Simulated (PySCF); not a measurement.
CH3BClFO: single-point calculation

System: CH3BClFO.
Method: PBE0/def2-TZVPP, RKS, dispersion D4 (PySCF 2.14.0).

The geometry was optimised with PBE0-D4/def2-TZVP.

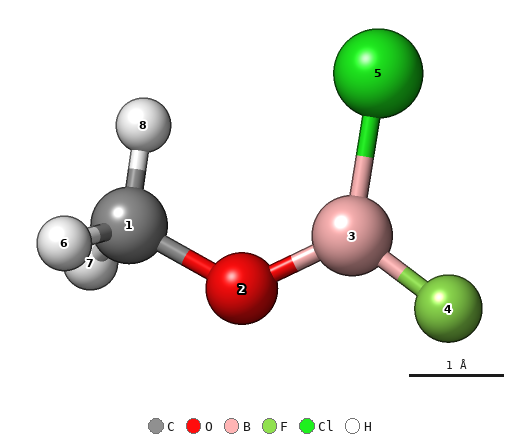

Fig. 1: The input geometry (ball-and-stick view, seen at a tilt; atoms are numbered from 1 in the order of the input). Bond lengths as drawn: B–Cl 1.77 Å, B–F 1.32 Å, B–O 1.33 Å, C–H 1.09 Å and C–O 1.41 Å.

Key numbers

```tsv
quantity	value
outcome	converged
total energy	−699.886838 hartree
dispersion energy	−0.004594 hartree
basis functions	208
HOMO	−9.30 eV
LUMO	0.57 eV
dipole moment	2.42 D
hardware	1 thread of Arm Neoverse V1, 24 GiB of memory available, shared host
wall time	2 min
peak memory	0.7 GiB
```

The input (run.py)
```python
# COB(F)Cl
from pyscf import gto, dft

mol = gto.M(
    atom=[
    ('C', (0.670078, -0.413314, 0.792135)),
    ('O', (-0.115733, -0.655547, -0.358540)),
    ('B', (-0.772000, 0.262855, -1.067302)),
    ('F', (-1.458389, -0.134998, -2.122350)),
    ('Cl', (-0.784339, 1.985793, -0.684211)),
    ('H', (1.705016, -0.675374, 0.568140)),
    ('H', (0.305926, -1.054990, 1.594983)),
    ('H', (0.616813, 0.630757, 1.103883)),
],
    verbose=3,
    max_memory=1860,
    basis='def2-tzvpp',
    charge=0,
)

mf = dft.RKS(mol, xc='pbe0')
mf.grids.level = 5
mf.conv_tol = 1e-10
mf.disp = 'd4'
mf.kernel()
if not mf.converged:
    mf = mf.newton().run(mf.mo_coeff, mf.mo_occ)

etot = mf.e_tot
print('E = %.10f Eh' % etot)
```

Command:
```bash
OMP_NUM_THREADS=1 python run.py
```

Log
```
converged SCF energy = -699.886838033744
E = -699.8868380337 Eh
```

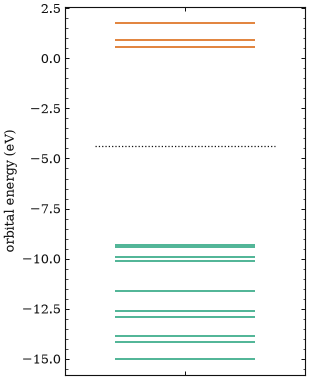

Fig. 2: Orbital energies near the frontier; the dotted line parts filled from empty levels, and levels within 0.02 eV of each other stand side by side. Highest filled −9.30 eV, lowest empty 0.57 eV, 9.87 eV apart.
